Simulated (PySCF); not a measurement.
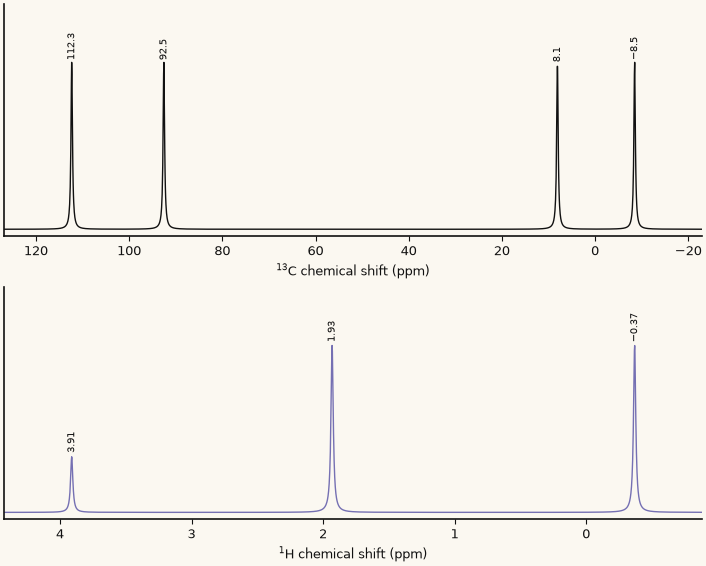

GIAO shifts, WP04/pcSseg-2 with PySCF 2.14.0, at a PBE0-D3(BJ)/def2-SVP geometry (no frequency check), against TMS for ¹³C and TMS for ¹H computed at the same level. Gas phase, fully decoupled, line heights follow the number of nuclei, widths are arbitrary (no quadrupolar broadening); values of one conformer, averaged over methyl-type rotors and exact or near symmetry.

Which structure fits the spectrum?
A. C₂H₈BN, SMILES BN(C)C
B. C₃H₄F₂, SMILES C/C(F)=C\F
C. C₂H₆OSi₂, SMILES C1=C[SiH2]O[SiH2]1
D. C₄H₇Al, SMILES CC#[C][AlH][CH3], singlet

Option D. Its ¹³C signals: 112.3 (1 C), 92.5 (1 C), 8.1 (1 C), −8.5 (1 C) ppm. Its ¹H signals: 3.91 (1 H), 1.93 (3 H), −0.37 (3 H) ppm.

Time and hardware: 4 timed runs behind this (WP04/pcSseg-2 NMR shielding; inputs of 9 to 12 atoms) took 20 to 44 s of wall time each, on one thread of Arm Neoverse V1. The hosts were shared with other jobs.
